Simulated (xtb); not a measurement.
## C₂H₆AlN: energy and gradient calculation

- system: C₂H₆AlN, SMILES C#[C][AlH2-][NH3+]
- method: GFN-FF (xtb 6.7.1)

The geometry comes from this level: GFN2-xTB.

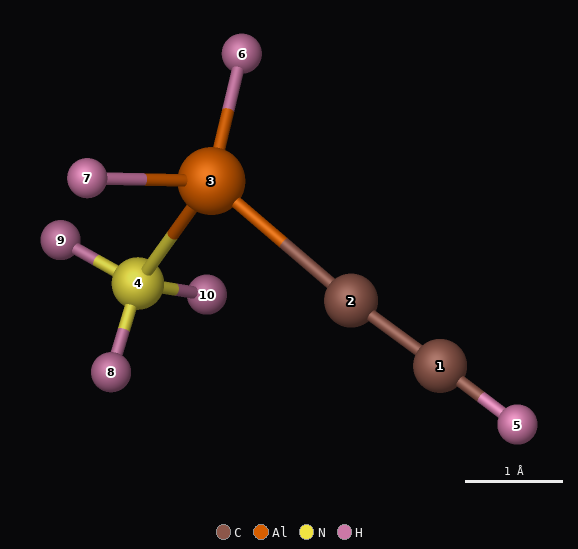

Fig. 1: The structure (ball-and-stick view, seen at a tilt; atoms are numbered from 1 in the order of the input). Sticks mark near contacts.

## The input (coord)
```
$coord
     -0.313581153120      1.150144011231     -4.918541362653  c
     -0.196455927916      1.199239095949     -2.631141272361  c
     -0.001927520647      1.716627211610      1.042429622127  al
      0.182471954594     -2.037521604833      2.038447570634  n
     -0.421956946368      1.051443615742     -6.910350492532  h
     -2.440165550207      2.418225829900      2.563715844235  h
      2.548257884535      2.587639776973      2.266348541264  h
      1.719612978887     -2.839672550214      1.208120808735  h
      0.309631625520     -2.295922755114      3.938019168369  h
     -1.385906242539     -2.950202631243      1.402951572183  h
$end
```

Launch command:
```bash
xtb coord -c 0 --gfnff --grad -P 1 > coord.out 2> xtb.err
```

## Log
```
* xtb version 6.7.1
   ID    Z sym.   atoms
    1    6 c      1, 2
    2   13 al     3
    3    7 n      4
    4    1 h      5-10

           -------------------------------------------------
          |                Calculation Setup                |
           -------------------------------------------------

          program call               : xtb coord -c 0 --gfnff --grad -P 1
          coordinate file            : coord
          omp threads                :                     1

          ==================== Thresholds ====================
          CN  :   150.00000
          rep :   500.00000
          disp:  2500.00000
          HB1 :   250.00000
          HB2 :   450.00000

          Pauling EN used:
          Z : 1  EN :  2.20
          Z : 6  EN :  2.55
          Z : 7  EN :  3.04
          Z :13  EN :  1.61
          electric field strengths (au): 0.000

           -------------------------------------------------
          |           Force Field Initialization            |
           -------------------------------------------------

          distances ...
          ----------------------------------------
          generating topology and atomic info file ...
          pair mat ...
          computing topology distances matrix with Floyd-Warshall algo ...
          making topology EEQ charges ...
          #fragments for EEQ constrain: 1
          ----------------------------------------
          generating topology and atomic info file ...
          pair mat ...
          computing topology distances matrix with Floyd-Warshall algo ...
          making topology EEQ charges ...
          #fragments for EEQ constrain: 1
          rings ...
          # BATM   38
          # H in HB   6

  atom   neighbors  erfCN metchar sp-hybrid imet pi  qest     coordinates
    1  c       2    1.92   0.00         1    0    1  -0.059   -0.313581    1.150144   -4.918541
    2  c       2    1.92   0.00         1    0    1  -0.059   -0.196456    1.199239   -2.631141
    3  al      4    3.44   0.09         3    1    0   0.136   -0.001928    1.716627    1.042430
    4  n       4    3.47   0.00         3    0    0  -0.286    0.182472   -2.037522    2.038448
    5  h       1    0.98   0.00         0    0    0   0.036   -0.421957    1.051444   -6.910350
    6  h       1    0.96   0.01         0    0    0  -0.013   -2.440166    2.418226    2.563716
    7  h       1    0.96   0.01         0    0    0  -0.013    2.548258    2.587640    2.266349
    8  h       1    0.98   0.00         0    0    0   0.086    1.719613   -2.839673    1.208121
    9  h       1    0.98   0.00         0    0    0   0.086    0.309632   -2.295923    3.938019
   10  h       1    0.98   0.00         0    0    0   0.086   -1.385906   -2.950203    1.402952

          #atoms :   10
          #bonds :   9
          #angl  :   14
          #tors  :   9
          #nmol  :   1
          #optfrag :   1
           -------------------------------------------------
          |                   G F N - F F                   |
          |          A general generic force-field          |
          |                  Version 1.0.3                  |
           -------------------------------------------------
          Number of HB bonds (bound hydrogen)     66
          Number of HB bonds (unbound hydrogen)   42
          Number of XB bonds                      0

 E+G (total)                   0 d,  0 h,  0 min,  0.000 sec
 distance/D3 list               ...        0 min,  0.000 sec (  0.798%)
 non bonded repulsion           ...        0 min,  0.000 sec ( 16.096%)
 dCN                            ...        0 min,  0.000 sec (  4.083%)
 EEQ energy and q               ...        0 min,  0.000 sec ( 11.162%)
 D3                             ...        0 min,  0.000 sec ( 15.021%)
 EEQ gradient                   ...        0 min,  0.000 sec (  3.379%)
 bonds                          ...        0 min,  0.000 sec (  7.716%)
 bend and torsion               ...        0 min,  0.000 sec ( 10.367%)
 bonded ATM                     ...        0 min,  0.000 sec (  5.439%)
 HB/XB (incl list setup)        ...        0 min,  0.000 sec ( 19.633%)

         :::::::::::::::::::::::::::::::::::::::::::::::::::::
         ::                     SUMMARY                     ::
         :::::::::::::::::::::::::::::::::::::::::::::::::::::
         :: total energy              -1.462025632299 Eh    ::
         :: gradient norm              0.065689122276 Eh/a0 ::
         ::.................................................::
         :: bond energy               -1.511975776195 Eh    ::
         :: angle energy               0.002243442867 Eh    ::
         :: torsion energy             0.000001071221 Eh    ::
         :: repulsion energy           0.072098514312 Eh    ::
         :: electrostat energy        -0.020987769007 Eh    ::
         :: dispersion energy         -0.003591675476 Eh    ::
         :: HB energy                 -0.000000074408 Eh    ::
         :: XB energy                  0.000000000000 Eh    ::
         :: bonded atm energy          0.000186634387 Eh    ::
         :: external energy            0.000000000000 Eh    ::
         :: add. restraining           0.000000000000 Eh    ::
         :: total charge               0.000000000000 e     ::
         :::::::::::::::::::::::::::::::::::::::::::::::::::::

           -------------------------------------------------
          |                Property Printout                |
           -------------------------------------------------

molecular dipole:
                 x           y           z       tot (Debye)
 q only:        0.016      -0.083       0.222       0.603

           -------------------------------------------------
          | TOTAL ENERGY               -1.462025632299 Eh   |
          | GRADIENT NORM               0.065689122276 Eh/α |
           -------------------------------------------------
########################################################################
[WARNING] Runtime exception occurred
-1- gfnff_setup: Could not read topology file.
########################################################################

------------------------------------------------------------------------
------------------------------------------------------------------------
 total:
 *  cpu-time:     0 d,  0 h,  0 min,  0.003 sec
 * ratio c/w:     0.999 speedup
 SCF:
 *  cpu-time:     0 d,  0 h,  0 min,  0.000 sec
 * ratio c/w:     0.995 speedup
```

## Summary

- outcome: converged
- total energy: −1.462026 hartree
- dispersion energy: −0.003592 hartree
- largest force: 2.268 eV/Å
- dipole moment: 0.60 D
- hardware: 1 thread of Intel Xeon (Sapphire Rapids), 192 GiB of memory available, shared host
- peak memory: 0.069 GiB
